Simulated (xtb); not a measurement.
**GFN0-xTB run of HfNH4ClO2 (SMILES [NH2][Hf]([OH])([OH])[Cl])**

What is the vertical singlet–triplet gap of HfNH4ClO2 at GFN0-xTB? 

Program for the calculation: xtb 6.7.1.

### Step 1. The structure to begin with

HfNH4ClO2 has 9 atoms, charge 0, and is taken as a singlet. As SMILES, `[NH2][Hf]([OH])([OH])[Cl]`. The shape comes from GFN2-xTB, which is rough for such elements, and wasn't checked as a minimum. This is one conformer, not always the lowest.

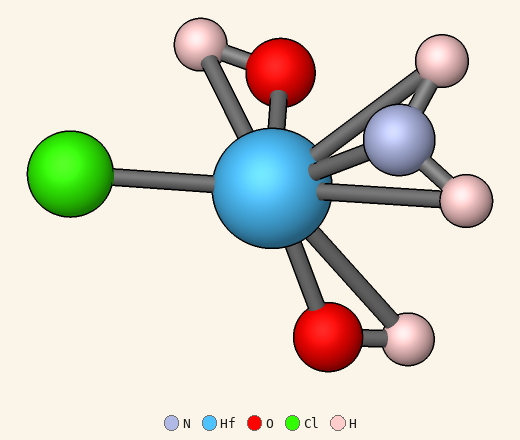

Viewed from a chosen angle; nitrogen light blue, hafnium blue, oxygen red, chlorine green, hydrogen pink.

### Step 2. Energy and gradient at GFN0-xTB

.CHRG

```
0
```

.UHF

```
0
```

start.xyz

```xyz
9

N     -0.515870     1.010800     1.202590
Hf    -0.094790     0.094240    -0.526180
O      1.693020    -0.425880    -0.371720
O     -1.220210    -1.394860    -0.481100
Cl     0.085190     1.172470    -2.528590
H      0.285610     1.102470     1.831750
H     -1.266140     0.607080     1.768150
H      2.175430    -0.184710    -1.172780
H     -1.142240    -1.981620     0.277870
```

Run with:

```console
$ xtb --gfn 0 --grad -P 1 -- start.xyz > xtb.out 2> xtb.err
```

Log (excerpt; [...] marks lines left out):

```text
* xtb version 6.7.1
[...]
          :  # basis functions                  40          :
[...]
          :  # electrons                        32          :
[...]
 Zeroth order Hamiltonian       ...        0 min,  0.000 sec ( 10.545%)
[...]
         ::                     SUMMARY                     ::
         :::::::::::::::::::::::::::::::::::::::::::::::::::::
         :: total energy             -17.678857289117 Eh    ::
         :: gradient norm              0.023666717966 Eh/a0 ::
         :: HOMO-LUMO gap              4.054254800334 eV    ::
         ::.................................................::
         :: H0 energy                -17.473327532280 Eh    ::
         :: repulsion energy           0.103349654112 Eh    ::
         :: electrostat energy        -0.306612409237 Eh    ::
         :: -> Gsolv                   0.000000000000 Eh    ::
         ::    -> Gsasa                0.000000000000 Eh    ::
         ::    -> Gshift               0.000000000000 Eh    ::
         :: dispersion energy         -0.002267001712 Eh    ::
         :: short-range corr.         -0.000000000000 Eh    ::
         :: add. restraining           0.000000000000 Eh    ::
         :: total charge              -0.000000000000 e     ::
         :::::::::::::::::::::::::::::::::::::::::::::::::::::
[...]
        16        2.0000           -0.4298872             -11.6978 (HOMO)
        17                         -0.2808961              -7.6436 (LUMO)
[...]
     #   Z          covCN         q      C6AA      α(0)
     1   7 N        2.464    -1.292    68.842    12.416
     2  72 Hf       3.334     1.360   201.331    28.528
     3   8 O        1.503    -0.748    28.957     7.269
     4   8 O        1.503    -0.752    29.066     7.283
     5  17 Cl       0.731    -0.281   105.829    15.723
     6   1 H        0.907     0.469     0.370     0.952
     7   1 H        0.893     0.461     0.381     0.967
     8   1 H        1.044     0.385     0.502     1.107
     9   1 H        0.946     0.398     0.479     1.081
[...]
     #   Z sym  total        # sym  WBO       # sym  WBO       # sym  WBO
 ---------------------------------------------------------------------------
     1   7 N    2.517 --     7 H    0.947     6 H    0.946     2 Hf   0.582
     2  72 Hf   2.677 --     4 O    0.698     3 O    0.684     5 Cl   0.595
                             1 N    0.582
     3   8 O    1.680 --     8 H    0.946     2 Hf   0.684
     4   8 O    1.689 --     9 H    0.941     2 Hf   0.698
     5  17 Cl   0.657 --     2 Hf   0.595
     6   1 H    0.976 --     1 N    0.946
     7   1 H    0.977 --     1 N    0.947
     8   1 H    0.989 --     3 O    0.946
     9   1 H    0.979 --     4 O    0.941
 ---------------------------------------------------------------------------
[...]
          | TOTAL ENERGY              -17.678857289117 Eh   |
          | GRADIENT NORM               0.023666717966 Eh/α |
          | HOMO-LUMO GAP               4.054254800334 eV   |
           -------------------------------------------------
[...]
```

Standard error:

```text
normal termination of xtb
```

Run time: 0.03 s. Hardware: 1 thread of Intel Xeon 6975P-C (Granite Rapids), shared host.

### Step 3. The triplet

detailed.inp

```
$chrg 0
$spin 2
$end
```

mol.xyz

```xyz
9

N     -0.51587     1.01080     1.20259
Hf    -0.09479     0.09424    -0.52618
O      1.69302    -0.42588    -0.37172
O     -1.22021    -1.39486    -0.48110
Cl     0.08519     1.17247    -2.52859
H      0.28561     1.10247     1.83175
H     -1.26614     0.60708     1.76815
H      2.17543    -0.18471    -1.17278
H     -1.14224    -1.98162     0.27787
```

Run with:

```console
$ xtb mol.xyz --grad --gfn 0 --json -I detailed.inp > run.log 2> xtb.err
```

Log (excerpt; [...] marks lines left out):

```text
* xtb version 6.7.1
[...]
          :  # basis functions                  40          :
[...]
          :  # electrons                        32          :
[...]
 Zeroth order Hamiltonian       ...        0 min,  0.000 sec ( 10.719%)
[...]
         ::                     SUMMARY                     ::
         :::::::::::::::::::::::::::::::::::::::::::::::::::::
         :: total energy             -17.531065412543 Eh    ::
         :: gradient norm              0.034803230061 Eh/a0 ::
         :: HOMO-LUMO gap              0.109883584939 eV    ::
         ::.................................................::
         :: H0 energy                -17.325535655705 Eh    ::
         :: repulsion energy           0.103349654112 Eh    ::
         :: electrostat energy        -0.306612409237 Eh    ::
         :: -> Gsolv                   0.000000000000 Eh    ::
         ::    -> Gsasa                0.000000000000 Eh    ::
         ::    -> Gshift               0.000000000000 Eh    ::
         :: dispersion energy         -0.002267001712 Eh    ::
         :: short-range corr.         -0.000000000000 Eh    ::
         :: add. restraining           0.000000000000 Eh    ::
         :: total charge              -0.000000000000 e     ::
         :::::::::::::::::::::::::::::::::::::::::::::::::::::
[...]
        17        0.8933           -0.2808961              -7.6436 (HOMO)
        18        0.1067           -0.2768580              -7.5337 (LUMO)
[...]
     #   Z          covCN         q      C6AA      α(0)
     1   7 N        2.464    -1.292    68.842    12.416
     2  72 Hf       3.334     1.360   201.331    28.528
     3   8 O        1.503    -0.748    28.957     7.269
     4   8 O        1.503    -0.752    29.066     7.283
     5  17 Cl       0.731    -0.281   105.829    15.723
     6   1 H        0.907     0.469     0.370     0.952
     7   1 H        0.893     0.461     0.381     0.967
     8   1 H        1.044     0.385     0.502     1.107
     9   1 H        0.946     0.398     0.479     1.081
[...]
          | TOTAL ENERGY              -17.531065412543 Eh   |
          | GRADIENT NORM               0.034803230061 Eh/α |
          | HOMO-LUMO GAP               0.109883584939 eV   |
           -------------------------------------------------
[...]
```

Standard error:

```text
normal termination of xtb
```

Wall time 0.029 s (1 thread of Intel Xeon 6975P-C (Granite Rapids), shared host).

### Step 4. Outcome

At GFN0-xTB:

| quantity | value |
| --- | --- |
| singlet: total energy | -17.67886 Eh |
| singlet: dipole moment | 2.52 D |
| singlet: HOMO energy | -11.70 eV |
| singlet: LUMO energy | -7.64 eV |
| singlet: HOMO–LUMO gap | 4.05 eV |
| singlet: dispersion energy | -5.95 kJ/mol |
| singlet: largest force on an atom | 0.627 eV/Å |
| singlet: mean polarisability (D4 model) | 75.3 bohr³ |
| triplet: total energy | -17.53107 Eh |
| triplet: dipole moment | 6.31 D |
| triplet: HOMO energy (partly filled) | -7.64 eV |
| triplet: LUMO energy | -7.53 eV |
| triplet: dispersion energy | -5.95 kJ/mol |
| triplet: largest force on an atom | 0.926 eV/Å |
| triplet: mean polarisability (D4 model) | 75.3 bohr³ |
| vertical energy of the triplet above the singlet | 4.022 eV |

**Reading.** The method runs without spin polarisation, so open shells lack the exchange term that lowers high spin: such gaps come out too high and can have the wrong sign. The largest force (singlet) is 0.63 eV/Å: the shape isn't a stationary point for this species at this level. At this shape the triplet lies 4.02 eV (93 kcal/mol) above the singlet.
